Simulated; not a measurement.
**Geometry relaxation of ZrS2 (part 1 of 2)**

System: ZrS2 (slab, 6 atoms in the cell).
Method: DFT PBE+D3(BJ), scalar-relativistic, plane waves, PAW, PAW set soft_1, no spin polarisation.

The input holds or restrains some coordinates. Forces given for the steps count only the free coordinates.

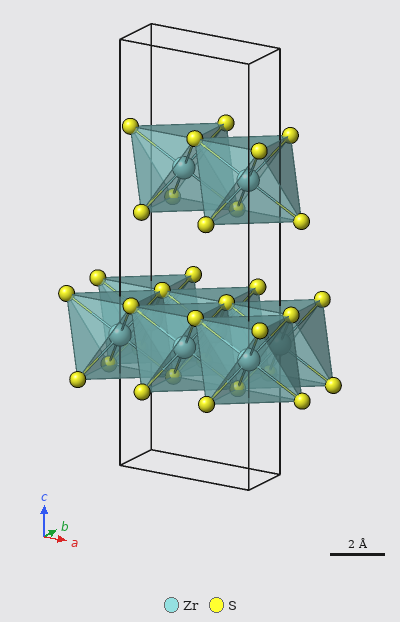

The structure as given in the input (polyhedral view of the 2 × 1 repeat of the cell, with the vacuum cut short, seen slightly off an axis; polyhedra are completed across the faces of the cell). An atom can appear more than once, as a periodic image.

### Input file
```yaml
crystal:
  lattice:
    - [3.6492443529, 0.0, 0.0]
    - [-1.8246221765, 3.1603383142, 0.0]
    - [0.0, 0.0, 23.334616013]
  atoms:
    - { symbol: Zr, position: [0.0, 0.0, 0.2553589997] }
    - { symbol: S, position: [0.3333333333, 0.6666666667, 0.3176426574] }
    - { symbol: S, position: [0.6666666667, 0.3333333333, 0.1928465417] }
    - { symbol: Zr, position: [-0.3333333333, 0.6666666667, 0.5238280917] }
    - { symbol: S, position: [0.0, 1.3333333333, 0.5863415695] }
    - { symbol: S, position: [0.3333333333, 1.0, 0.4615447856] }
basis:
  ecutwfc: 420
kpoints:
  mp_grid: { grid: [9, 9, 1] }
hamiltonian:
  xc: pbe
  pseudopotentials: { kind: paw, paw: { folder: soft_1 } }
  dispersion: d3bj
scf:
  occupations: { method: gaussian, width: 0.05 }
output:
  forces: true
  eigenvalues: true
  write_density: true
  write_potential: true
  elf: true
  volumetric_format: npy
relax:
  adjacent_minimum: "off"
  f_tol: 0.003
  max_steps: 20
  constraints: [{ site: 2 }, { sites: [0, 1, 3, 4, 5], fix: xy }]
efield:
  axis: 3
  dipole_correction: true
  ramp_width: 0.04
```

Run on 1 thread of Arm Neoverse V2, 24 GiB of memory available, shared host.

Launched with:
```bash
dft run input.yaml --threads 1 --pin off --max-ram 3072MiB --backend cpu --events-out ev --progress --plain --runs-dir out
```

### Output
```
Engine: dft, aarch64-unknown-linux-gnu
Pseudopotentials: kind: paw
Pseudopotential: Zr, paw, valence charge 12, recommended cutoff 420 eV (normal), [file]
Pseudopotential: S, paw, valence charge 6, recommended cutoff 420 eV (normal), [file]
Functional definition: PBE
  parameter kappa = 0.804
  parameter beta = 0.06672455060314922
  exchange = pbe_x(kappa = kappa, mu = beta*pi^2/3)
  correlation = pbe_c(beta = beta)
Crystal: 6 atoms, lattice volume = 269.115 Å³
Basis set: ecut = 420 eV, 5189 PW (Γ), exchange–correlation on 50×50×320 points (8 copies of the dense FFT grid, shifted against one another)
Bands: 30, of which v1, the nominal top of the filled ones, is band 24 counted from 1 (23 counted from 0)
Symmetry: 1 space group operations
k-points: 41 of 81 (time reversal used)
Non-local potential: Zr, projectors of the file, l = 0: 3, l = 1: 2, l = 2: 2, l = 3: 1
Non-local potential: S, projectors of the file, l = 0: 2, l = 1: 2, l = 2: 1
PAW form: soft (Blöchl's): semilocal exchange-correlation on the pseudo side does not see the compensation charge
PAW one-centre angular grid: Zr, 590 points (default); XC on 64 Gauss nodes
PAW one-centre angular grid: S, 110 points (default); XC on 64 Gauss nodes
Initial density: superposition of atomic densities (neutral atoms: chi_scale 0, normalization atom)
Initial wavefunctions: pseudopotential atomic-orbital guess
Functional: x = pbe(κ = 0.804, μ = 0.2195149727645171), c = pbe(β = 0.06672455060314922)
SCF iter   1: F=—  HF=-11988.658038 eV  |F-HF|=—  |Δ(HF+E_count)|=         —  Δρ=3.63e-2  dr2=5.64e0  ethr=3.10e-3  p=0.000 e·Å  D=4.18e-9 V/Å  ΔV_dip=-0.00 eV  dr2_dipole=2.67e-8  V_vac-E_F(+/−)=7.20/7.20 eV  ⟨swp⟩=8.4  Hψ=6752  notcnv=0
efield: sawtooth ramp at fractional position 0.8696 (placed from the atoms, in the widest stretch of the axis that holds none; the zero of the levels goes with the place), width 0.0400; the density the first Hamiltonian is built on has a dipole p = 0.000 e·Å; the dipole correction subtracts the counter field D = 4.18e-9 V/Å, which shifts the + side's vacuum level by -0.00 eV against the − side's; the planar-averaged density in the ramp window peaks in size at 2.8e-8 e/Å³
preconditioner: auto → Resta (q_TF=auto, 2.047 Å⁻¹)  ε∞=3.6  [insulator: Δε(μ)=1.917 eV  Ē_g=8.009 eV  σ=0.050 eV  W_gap=1.00  n_scr=32 (ndim 8)  ℏωp=12.8 eV  f_vac=0.458  D(μ)=0.00/eV (n_scr^D=0)  ε∞_Penn≈3.6  vacuum switching on, ρ_ref=4.7e-3 e/Å³]
SCF iter   2: F=—  HF=-11987.118415 eV  |F-HF|=—  |Δ(HF+E_count)|=    1.54e0  Δρ=1.40e-2  dr2=7.47e-1  ethr=3.10e-3  p=-0.000 e·Å  D=-3.65e-5 V/Å  ΔV_dip=0.00 eV  dr2_dipole=6.32e-8  V_vac-E_F(+/−)=6.76/6.76 eV  ⟨swp⟩=3.7  Hψ=3035  notcnv=0  defer=81
SCF iter   3: F=—  HF=-11987.014606 eV  |F-HF|=—  |Δ(HF+E_count)|=   1.04e-1  Δρ=6.86e-3  dr2=1.16e-1  ethr=1.56e-3  p=0.000 e·Å  D=1.17e-5 V/Å  ΔV_dip=-0.00 eV  dr2_dipole=4.38e-8  V_vac-E_F(+/−)=6.29/6.29 eV  ⟨swp⟩=2.0  Hψ=1794  notcnv=0  defer=81
SCF iter   4: F=—  HF=-11987.013797 eV  |F-HF|=—  |Δ(HF+E_count)|=   8.09e-4  Δρ=2.05e-3  dr2=1.32e-2  ethr=2.42e-4  p=-0.000 e·Å  D=-4.10e-5 V/Å  ΔV_dip=0.00 eV  dr2_dipole=1.18e-7  V_vac-E_F(+/−)=6.08/6.08 eV  ⟨swp⟩=2.0  Hψ=1881  notcnv=0  defer=81
SCF iter   5: F=—  HF=-11987.016617 eV  |F-HF|=—  |Δ(HF+E_count)|=   2.82e-3  Δρ=5.73e-4  dr2=5.00e-3  ethr=2.76e-5  p=0.000 e·Å  D=7.60e-5 V/Å  ΔV_dip=-0.00 eV  dr2_dipole=6.59e-7  V_vac-E_F(+/−)=5.91/5.92 eV  ⟨swp⟩=2.0  Hψ=1680  notcnv=0  defer=81
SCF iter   6: F=—  HF=-11987.016261 eV  |F-HF|=—  |Δ(HF+E_count)|=   3.56e-4  Δρ=2.88e-4  dr2=5.07e-4  ethr=1.04e-5  p=-0.000 e·Å  D=-2.64e-5 V/Å  ΔV_dip=0.00 eV  dr2_dipole=4.32e-8  V_vac-E_F(+/−)=5.93/5.93 eV  ⟨swp⟩=2.0  Hψ=1561  notcnv=0  defer=81
SCF iter   7: F=—  HF=-11987.016372 eV  |F-HF|=—  |Δ(HF+E_count)|=   1.11e-4  Δρ=7.82e-5  dr2=4.06e-5  ethr=1.06e-6  p=0.000 e·Å  D=4.26e-7 V/Å  ΔV_dip=-0.00 eV  dr2_dipole=2.48e-9  V_vac-E_F(+/−)=5.90/5.90 eV  ⟨swp⟩=2.0  Hψ=1767  notcnv=0  defer=81
SCF iter   8: F=—  HF=-11987.016476 eV  |F-HF|=—  |Δ(HF+E_count)|=   1.04e-4  Δρ=2.30e-5  dr2=4.28e-6  ethr=8.46e-8  p=-0.000 e·Å  D=-1.69e-5 V/Å  ΔV_dip=0.00 eV  dr2_dipole=1.50e-8  V_vac-E_F(+/−)=5.89/5.89 eV  ⟨swp⟩=2.0  Hψ=1720  notcnv=0  defer=81
SCF iter   9: F=—  HF=-11987.016476 eV  |F-HF|=—  |Δ(HF+E_count)|=   2.91e-7  Δρ=5.25e-6  dr2=3.61e-7  ethr=8.92e-9  p=0.000 e·Å  D=3.47e-5 V/Å  ΔV_dip=-0.00 eV  dr2_dipole=1.56e-7  V_vac-E_F(+/−)=5.89/5.89 eV  ⟨swp⟩=2.0  Hψ=1677  notcnv=0  defer=81
SCF iter  10: F=-11987.016476 eV  HF=-11987.016476 eV  |F-HF|=3.75e-8  |Δ(HF+E_count)|=   4.85e-8  Δρ=2.12e-6  dr2=4.06e-8  ethr=4.69e-10  p=-0.000 e·Å  D=-1.50e-5 V/Å  ΔV_dip=0.00 eV  dr2_dipole=1.05e-8  V_vac-E_F(+/−)=5.89/5.89 eV  ⟨swp⟩=21.3  Hψ=11469  notcnv=0
SCF 1 converged in 10 iterations: F = -11987.016476 eV  dr2 = 4.06e-8
  greatest PAW one-centre occupation: 0.997 electrons in one spin orbital (limit 2), on the Zr atom at site 0 (counted from 0), in its partial waves of l = 0
relax step   1: F+E_penalty+E_count = -11987.01647598 eV  Δ(F+E_penalty+E_count) = +0.000e0 eV  max|allowed force component| = 7.290e-2 eV/Å  Δτ_max = 0.0000 Å  (10 SCF iters, dr2 threshold 2.25e-7 eV, accepted)
Initial density: handed on by an earlier stage of this run
Initial wavefunctions: those handed on with the density
iter 1 solved again at ethr=3.90e-4 eV; its pass at ethr=3.10e-3 eV (dr2=1.87e-1 eV) is discarded
SCF iter   1: F=—  HF=-11987.045031 eV  |F-HF|=—  |Δ(HF+E_count)|=         —  Δρ=7.77e-3  dr2=1.91e-1  ethr=3.90e-4  p=-0.000 e·Å  D=-1.50e-5 V/Å  ΔV_dip=0.00 eV  dr2_dipole=1.22e-2  V_vac-E_F(+/−)=5.90/5.90 eV  ⟨swp⟩=1.7  Hψ=5939  notcnv=0  defer=73
efield: sawtooth ramp at fractional position 0.8696 (handed on by an earlier solve), width 0.0400; the density the first Hamiltonian is built on has a dipole p = -0.000 e·Å; the dipole correction subtracts the counter field D = -1.50e-5 V/Å, which shifts the + side's vacuum level by +0.00 eV against the − side's; the planar-averaged density in the ramp window peaks in size at 1.2e-7 e/Å³
preconditioner: auto → Resta (q_TF=auto, 2.047 Å⁻¹)  ε∞=4.1  [insulator: Δε(μ)=0.990 eV  Ē_g=7.223 eV  σ=0.050 eV  W_gap=1.00  n_scr=32 (ndim 8)  ℏωp=12.8 eV  f_vac=0.478  D(μ)=0.00/eV (n_scr^D=0)  ε∞_Penn≈4.1  vacuum switching on, ρ_ref=3.8e-3 e/Å³]
SCF iter   2: F=—  HF=-11987.027996 eV  |F-HF|=—  |Δ(HF+E_count)|=   1.70e-2  Δρ=3.72e-3  dr2=4.87e-2  ethr=3.90e-4  p=0.023 e·Å  D=1.51e-2 V/Å  ΔV_dip=-0.35 eV  dr2_dipole=7.25e-3  V_vac-E_F(+/−)=5.61/5.97 eV  ⟨swp⟩=3.0  Hψ=1846  notcnv=0  defer=73
SCF iter   3: F=—  HF=-11987.024893 eV  |F-HF|=—  |Δ(HF+E_count)|=   3.10e-3  Δρ=2.35e-3  dr2=1.52e-2  ethr=1.01e-4  p=0.003 e·Å  D=1.81e-3 V/Å  ΔV_dip=-0.04 eV  dr2_dipole=8.98e-4  V_vac-E_F(+/−)=5.87/5.91 eV  ⟨swp⟩=2.1  Hψ=1691  notcnv=0  defer=77
SCF iter   4: F=—  HF=-11987.024662 eV  |F-HF|=—  |Δ(HF+E_count)|=   2.32e-4  Δρ=3.27e-4  dr2=2.56e-4  ethr=3.16e-5  p=0.003 e·Å  D=2.19e-3 V/Å  ΔV_dip=-0.05 eV  dr2_dipole=4.50e-5  V_vac-E_F(+/−)=5.87/5.93 eV  ⟨swp⟩=2.4  Hψ=2295  notcnv=0  defer=77
SCF iter   5: F=—  HF=-11987.024743 eV  |F-HF|=—  |Δ(HF+E_count)|=   8.14e-5  Δρ=1.46e-4  dr2=1.85e-4  ethr=5.34e-7  p=0.001 e·Å  D=7.19e-4 V/Å  ΔV_dip=-0.02 eV  dr2_dipole=2.65e-5  V_vac-E_F(+/−)=5.89/5.91 eV  ⟨swp⟩=2.5  Hψ=1926  notcnv=0  defer=77
SCF iter   6: F=—  HF=-11987.024732 eV  |F-HF|=—  |Δ(HF+E_count)|=   1.13e-5  Δρ=4.76e-5  dr2=1.30e-5  ethr=3.85e-7  p=0.001 e·Å  D=9.86e-4 V/Å  ΔV_dip=-0.02 eV  dr2_dipole=6.10e-12  V_vac-E_F(+/−)=5.90/5.92 eV  ⟨swp⟩=2.1  Hψ=1453  notcnv=0  defer=77
SCF iter   7: F=—  HF=-11987.024731 eV  |F-HF|=—  |Δ(HF+E_count)|=   2.98e-7  Δρ=1.71e-5  dr2=2.22e-6  ethr=2.72e-8  p=0.001 e·Å  D=8.37e-4 V/Å  ΔV_dip=-0.02 eV  dr2_dipole=7.07e-9  V_vac-E_F(+/−)=5.90/5.92 eV  ⟨swp⟩=2.0  Hψ=1668  notcnv=0  defer=77
SCF iter   8: F=-11987.024731 eV  HF=-11987.024731 eV  |F-HF|=7.86e-8  |Δ(HF+E_count)|=   7.93e-8  Δρ=6.36e-6  dr2=2.42e-7  ethr=6.92e-10  p=0.001 e·Å  D=7.72e-4 V/Å  ΔV_dip=-0.02 eV  dr2_dipole=1.02e-8  V_vac-E_F(+/−)=5.90/5.92 eV  ⟨swp⟩=17.9  Hψ=11998  notcnv=0
SCF 2 converged in 8 iterations: F = -11987.024731 eV  dr2 = 2.42e-7
  greatest PAW one-centre occupation: 0.997 electrons in one spin orbital (limit 2), on the Zr atom at site 3 (counted from 0), in its partial waves of l = 0
relax step   2: F+E_penalty+E_count = -11987.02473129 eV  Δ(F+E_penalty+E_count) = -8.255e-3 eV  max|allowed force component| = 1.370e-1 eV/Å  Δτ_max = 0.1949 Å  (8 SCF iters, dr2 threshold 3.32e-7 eV, accepted)
SCF iter   1: F=—  HF=-11987.028326 eV  |F-HF|=—  |Δ(HF+E_count)|=         —  Δρ=1.49e-3  dr2=7.30e-3  ethr=1.44e-4  p=0.001 e·Å  D=7.72e-4 V/Å  ΔV_dip=-0.02 eV  dr2_dipole=5.12e-4  V_vac-E_F(+/−)=5.90/5.92 eV  ⟨swp⟩=3.3  Hψ=3006  notcnv=0  defer=81
efield: sawtooth ramp at fractional position 0.8696 (handed on by an earlier solve), width 0.0400; the density the first Hamiltonian is built on has a dipole p = 0.001 e·Å; the dipole correction subtracts the counter field D = 7.72e-4 V/Å, which shifts the + side's vacuum level by -0.02 eV against the − side's; the planar-averaged density in the ramp window peaks in size at 1.2e-7 e/Å³
preconditioner: auto → Resta (q_TF=auto, 2.047 Å⁻¹)  ε∞=4.1  [insulator: Δε(μ)=0.990 eV  Ē_g=7.218 eV  σ=0.050 eV  W_gap=1.00  n_scr=32 (ndim 8)  ℏωp=12.8 eV  f_vac=0.478  D(μ)=0.00/eV (n_scr^D=0)  ε∞_Penn≈4.1  vacuum switching on, ρ_ref=3.8e-3 e/Å³]
SCF iter   2: F=—  HF=-11987.027393 eV  |F-HF|=—  |Δ(HF+E_count)|=   9.34e-4  Δρ=7.14e-4  dr2=1.49e-3  ethr=1.52e-5  p=0.006 e·Å  D=3.83e-3 V/Å  ΔV_dip=-0.09 eV  dr2_dipole=3.61e-4  V_vac-E_F(+/−)=5.85/5.94 eV  ⟨swp⟩=1.9  Hψ=1942  notcnv=0  defer=79
SCF iter   3: F=—  HF=-11987.027260 eV  |F-HF|=—  |Δ(HF+E_count)|=   1.33e-4  Δρ=4.38e-4  dr2=4.48e-4  ethr=3.11e-6  p=0.001 e·Å  D=8.75e-4 V/Å  ΔV_dip=-0.02 eV  dr2_dipole=1.65e-5  V_vac-E_F(+/−)=5.89/5.91 eV  ⟨swp⟩=2.1  Hψ=1607  notcnv=0  defer=79
SCF iter   4: F=—  HF=-11987.027316 eV  |F-HF|=—  |Δ(HF+E_count)|=   5.67e-5  Δρ=9.05e-5  dr2=4.52e-5  ethr=9.33e-7  p=0.001 e·Å  D=6.67e-4 V/Å  ΔV_dip=-0.02 eV  dr2_dipole=9.14e-6  V_vac-E_F(+/−)=5.89/5.91 eV  ⟨swp⟩=2.4  Hψ=1949  notcnv=0  defer=79
SCF iter   5: F=—  HF=-11987.027310 eV  |F-HF|=—  |Δ(HF+E_count)|=   6.34e-6  Δρ=3.79e-5  dr2=4.36e-6  ethr=9.41e-8  p=0.000 e·Å  D=2.67e-4 V/Å  ΔV_dip=-0.01 eV  dr2_dipole=2.66e-8  V_vac-E_F(+/−)=5.90/5.90 eV  ⟨swp⟩=2.1  Hψ=1749  notcnv=0  defer=79
SCF iter   6: F=-11987.027309 eV  HF=-11987.027310 eV  |F-HF|=8.33e-7  |Δ(HF+E_count)|=   2.63e-7  Δρ=1.04e-5  dr2=9.52e-7  ethr=2.44e-9  p=0.000 e·Å  D=1.99e-4 V/Å  ΔV_dip=-0.00 eV  dr2_dipole=1.29e-7  V_vac-E_F(+/−)=5.90/5.90 eV  ⟨swp⟩=19.8  Hψ=12689  notcnv=0
SCF 3 converged in 6 iterations: F = -11987.027309 eV  dr2 = 9.52e-7
relax step   3: F+E_penalty+E_count = -11987.02730930 eV  Δ(F+E_penalty+E_count) = -2.578e-3 eV  max|allowed force component| = 2.376e-2 eV/Å  Δτ_max = 0.0374 Å  (6 SCF iters, dr2 threshold 1.17e-6 eV, accepted)
SCF iter   1: F=—  HF=-11987.027539 eV  |F-HF|=—  |Δ(HF+E_count)|=         —  Δρ=6.77e-4  dr2=1.16e-3  ethr=2.96e-5  p=0.000 e·Å  D=1.99e-4 V/Å  ΔV_dip=-0.00 eV  dr2_dipole=8.57e-5  V_vac-E_F(+/−)=5.90/5.90 eV  ⟨swp⟩=2.1  Hψ=2684  notcnv=0  defer=81
efield: sawtooth ramp at fractional position 0.8696 (handed on by an earlier solve), width 0.0400; the density the first Hamiltonian is built on has a dipole p = 0.000 e·Å; the dipole correction subtracts the counter field D = 1.99e-4 V/Å, which shifts the + side's vacuum level by -0.00 eV against the − side's; the planar-averaged density in the ramp window peaks in size at 1.2e-7 e/Å³
preconditioner: auto → Resta (q_TF=auto, 2.047 Å⁻¹)  ε∞=4.1  [insulator: Δε(μ)=0.996 eV  Ē_g=7.228 eV  σ=0.050 eV  W_gap=1.00  n_scr=32 (ndim 8)  ℏωp=12.8 eV  f_vac=0.479  D(μ)=0.00/eV (n_scr^D=0)  ε∞_Penn≈4.1  vacuum switching on, ρ_ref=3.8e-3 e/Å³]
SCF iter   2: F=—  HF=-11987.027410 eV  |F-HF|=—  |Δ(HF+E_count)|=   1.29e-4  Δρ=3.34e-4  dr2=3.05e-4  ethr=2.42e-6  p=0.002 e·Å  D=1.46e-3 V/Å  ΔV_dip=-0.03 eV  dr2_dipole=5.47e-5  V_vac-E_F(+/−)=5.88/5.91 eV  ⟨swp⟩=2.0  Hψ=2018  notcnv=0  defer=78
SCF iter   3: F=—  HF=-11987.027392 eV  |F-HF|=—  |Δ(HF+E_count)|=   1.78e-5  Δρ=1.95e-4  dr2=9.64e-5  ethr=6.34e-7  p=0.000 e·Å  D=2.00e-4 V/Å  ΔV_dip=-0.00 eV  dr2_dipole=6.57e-6  V_vac-E_F(+/−)=5.90/5.90 eV  ⟨swp⟩=2.0  Hψ=1577  notcnv=0  defer=78
SCF iter   4: F=—  HF=-11987.027439 eV  |F-HF|=—  |Δ(HF+E_count)|=   4.63e-5  Δρ=2.87e-5  dr2=2.36e-6  ethr=2.01e-7  p=0.000 e·Å  D=1.60e-4 V/Å  ΔV_dip=-0.00 eV  dr2_dipole=2.29e-7  V_vac-E_F(+/−)=5.90/5.91 eV  ⟨swp⟩=2.5  Hψ=1988  notcnv=0  defer=78
SCF iter   5: F=—  HF=-11987.027482 eV  |F-HF|=—  |Δ(HF+E_count)|=   4.30e-5  Δρ=1.29e-5  dr2=1.44e-6  ethr=4.92e-9  p=0.000 e·Å  D=4.82e-5 V/Å  ΔV_dip=-0.00 eV  dr2_dipole=9.27e-8  V_vac-E_F(+/−)=5.90/5.91 eV  ⟨swp⟩=2.1  Hψ=2007  notcnv=0  defer=78
SCF iter   6: F=—  HF=-11987.027482 eV  |F-HF|=—  |Δ(HF+E_count)|=   9.09e-8  Δρ=4.43e-6  dr2=1.38e-7  ethr=2.99e-9  p=0.000 e·Å  D=5.76e-5 V/Å  ΔV_dip=-0.00 eV  dr2_dipole=2.27e-8  V_vac-E_F(+/−)=5.90/5.91 eV  ⟨swp⟩=2.0  Hψ=1587  notcnv=0  defer=78
iter 7 did not close the SCF: its close was put off until two iterations running show no level that it waits for move by more than its bar (scf_convergence_deferred on its scf_iter line)
SCF iter   7: F=-11987.027482 eV  HF=-11987.027482 eV  |F-HF|=1.12e-8  |Δ(HF+E_count)|=   1.99e-8  Δρ=1.84e-6  dr2=1.96e-8  ethr=7.35e-11  p=0.000 e·Å  D=3.61e-5 V/Å  ΔV_dip=-0.00 eV  dr2_dipole=1.74e-10  V_vac-E_F(+/−)=5.90/5.91 eV  ⟨swp⟩=16.7  Hψ=10334  notcnv=0
iter 8 did not close the SCF: its close was put off until two iterations running show no level that it waits for move by more than its bar (scf_convergence_deferred on its scf_iter line)
SCF iter   8: F=-11987.027482 eV  HF=-11987.027482 eV  |F-HF|=1.56e-9  |Δ(HF+E_count)|=   1.08e-9  Δρ=8.05e-7  dr2=3.07e-9  ethr=4.08e-11  p=0.000 e·Å  D=2.67e-5 V/Å  ΔV_dip=-0.00 eV  dr2_dipole=2.25e-11  V_vac-E_F(+/−)=5.91/5.91 eV  ⟨swp⟩=7.6  Hψ=8616  notcnv=0
SCF iter   9: F=-11987.027482 eV  HF=-11987.027482 eV  |F-HF|=6.73e-11  |Δ(HF+E_count)|=  4.15e-10  Δρ=1.82e-7  dr2=2.24e-10  ethr=6.39e-12  p=0.000 e·Å  D=2.29e-5 V/Å  ΔV_dip=-0.00 eV  dr2_dipole=3.74e-12  V_vac-E_F(+/−)=5.91/5.91 eV  ⟨swp⟩=7.0  Hψ=7912  notcnv=0
SCF 4 converged in 9 iterations: F = -11987.027482 eV  dr2 = 2.24e-10
relax step   4: F+E_penalty+E_count = -11987.02748173 eV  Δ(F+E_penalty+E_count) = -1.724e-4 eV  max|allowed force component| = 3.980e-3 eV/Å  Δτ_max = 0.0166 Å  (9 SCF iters, accepted)
```
